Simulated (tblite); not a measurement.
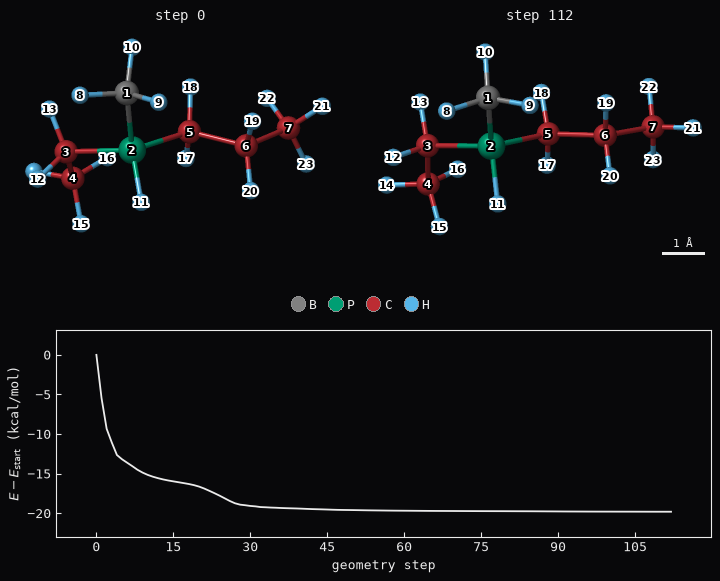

First and last geometry of a relaxation of C$_{5}$H$_{16}$BP, with the history of the run. Style: ball-and-stick. Shown from a free direction.

Theory: tblite 0.8.0, GFN2-xTB geometry optimisation, gas phase. 

**Read the history and describe the run.**

It converged. The atom that moves furthest after the best rigid fit is H22 (0.66 Å). Largest moves by element: H 0.66 Å, C 0.25 Å, B 0.23 Å, P 0.10 Å. Among the contacts that change: P2–C3 1.806 → 1.842 Å, C3–H12 1.116 → 1.094 Å, C4–H15 1.105 → 1.088 Å, B1–P2 1.900 → 1.914 Å. Among the angles between lasting bonds that change: C5–P2–H11 111.2° → 99.1°, B1–P2–C5 107.5° → 117.3°, B1–P2–H11 110.5° → 119.9°. Among other motions, groups turn about C6–C7 by about 40°, P2–C5 by about 20°. The energy falls by 19.8 kcal/mol in 112 geometry steps.

| step | E − E(0), kcal/mol |
| --- | --- |
| 0 | 0.00 |
| 1 | -5.45 |
| 2 | -9.34 |
| 3 | -11.06 |
| 4 | -12.64 |
| 5 | -13.18 |
| 6 | -13.62 |
| 7 | -14.05 |
| 8 | -14.50 |
| 9 | -14.86 |
| 10 | -15.15 |
| 15 | -15.97 |
| 21 | -16.87 |
| 26 | -18.44 |
| 31 | -19.12 |
| 37 | -19.35 |
| 42 | -19.47 |
| 48 | -19.58 |
| 53 | -19.62 |
| 58 | -19.66 |
| 64 | -19.69 |
| 69 | -19.71 |
| 74 | -19.72 |
| 80 | -19.73 |
| 85 | -19.75 |
| 91 | -19.77 |
| 96 | -19.78 |
| 101 | -19.79 |
| 107 | -19.80 |
| 112 | -19.80 |

Cost: the GFN2-xTB geometry optimisation behind this (23 atoms in its input) took 0.83 s (wall time) on one thread of Intel Xeon Platinum 8488C, with a peak memory of 0.18 GiB. The host was shared, so the time is rough.
